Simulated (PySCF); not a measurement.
**Polarizability calculation, with input and output: C$_{2}$H$_{5}$AlClF**

- system: C$_{2}$H$_{5}$AlClF
- method: HF/6-31G*, RHF (PySCF 2.14.0)

The geometry comes from this level: PBE0-D4/def2-TZVP.

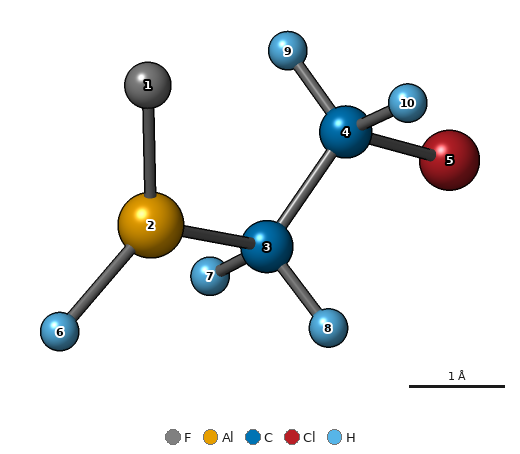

The structure (ball-and-stick view, seen at a tilt; atoms are numbered from 1 in the order of the input). Sticks mark near contacts.

**Input (job.py)**
```python
# [F][AlH][CH2]CCl
import numpy
from pyscf import gto
from pyscf.prop.polarizability import rhf

system = gto.M(
    atom='geometry.xyz',
    verbose=3,
    basis='6-31g*',
    max_memory=1860,
    spin=0,
)

mf = system.RHF()
mf.conv_tol = 1e-06
mf.kernel()

e_final = mf.e_tot
print('E = %.10f Eh' % e_final)
pol = rhf.Polarizability(mf)
alpha = pol.polarizability()
print('isotropic polarizability %.4f bohr^3' % (numpy.trace(alpha) / 3))
alpha_w = pol.polarizability_with_freq(freq=0.0774)
beta = pol.hyper_polarizability()
```

**File geometry.xyz**
```
10

F     -1.799100     1.836700     0.230400
Al    -0.786400     0.970300     1.207400
C      0.393100    -0.340700     0.365600
C      0.282600    -0.443800    -1.132200
Cl     1.401400    -1.675400    -1.821100
H     -0.843200     1.264200     2.755500
H      0.190800    -1.314400     0.829500
H      1.422800    -0.095700     0.655100
H     -0.713700    -0.742700    -1.455100
H      0.534900     0.490400    -1.632100
```

Machine: 1 thread of AMD EPYC (Zen 5), 16 GiB of memory available, shared host.

Launched with:
```bash
OMP_NUM_THREADS=1 python job.py
```

**The program's output**
```
converged SCF energy = -879.541246986718
E = -879.5412469867 Eh
isotropic polarizability 47.2627 bohr^3
```

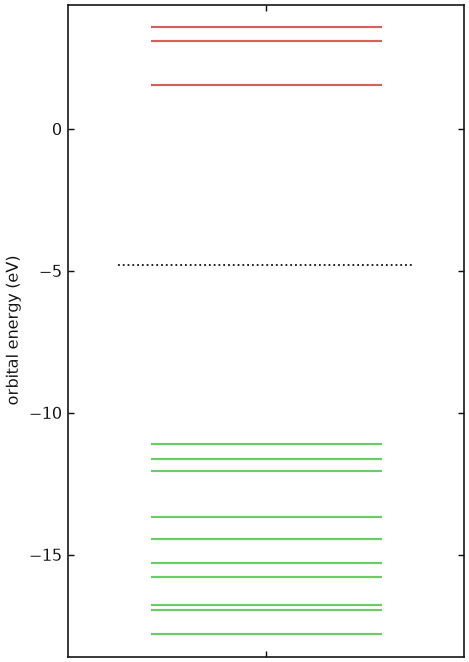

Orbital energies near the frontier; the dotted line parts filled from empty levels, and levels within 0.02 eV of each other stand side by side. Highest filled −11.11 eV, lowest empty 1.54 eV, 12.65 eV apart.

**Results in brief**

| quantity | value |
| --- | --- |
| outcome | converged |
| total energy | −879.541247 hartree |
| basis functions | 88 |
| HOMO | −11.11 eV |
| LUMO | 1.54 eV |
| dipole moment | 2.08 D |
| wall time | 24 s |
| peak memory | 0.18 GiB |
